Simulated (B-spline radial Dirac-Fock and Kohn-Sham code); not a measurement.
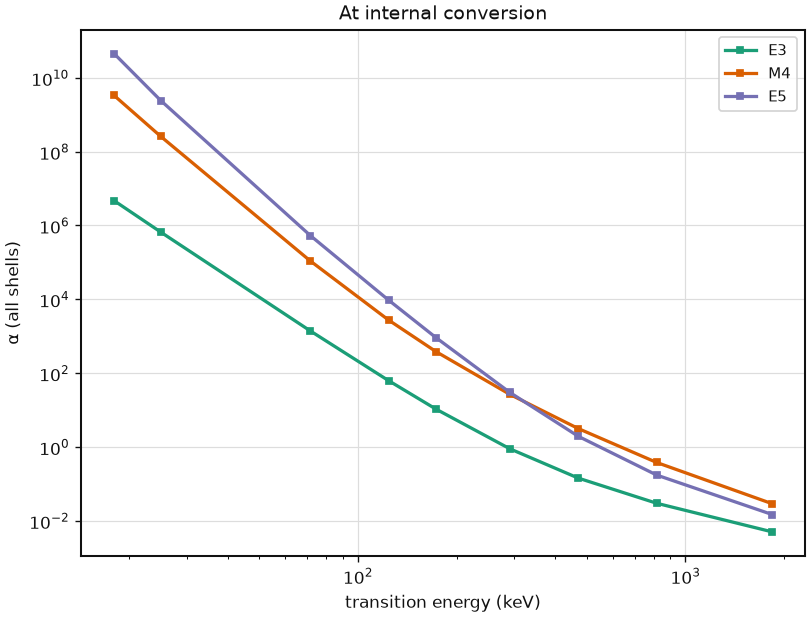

Total internal conversion coefficients against transition energy, at the marked points and joined by straight lines (also across edges). The total sums all shells and leaves out internal pair formation. Species: astatine (Z = 85). Computed with a B-spline radial atomic code: a Dirac–Hartree–Slater potential of the neutral atom, no hole, surface-current nucleus.

> How do the multipoles rank at 817 keV?

M4 (0.380), E5 (0.173), E3 (0.0299).

> Above what energy does an E3 transition emit more photons than conversion electrons?

Between 173 and 291 keV, where α drops through 1.
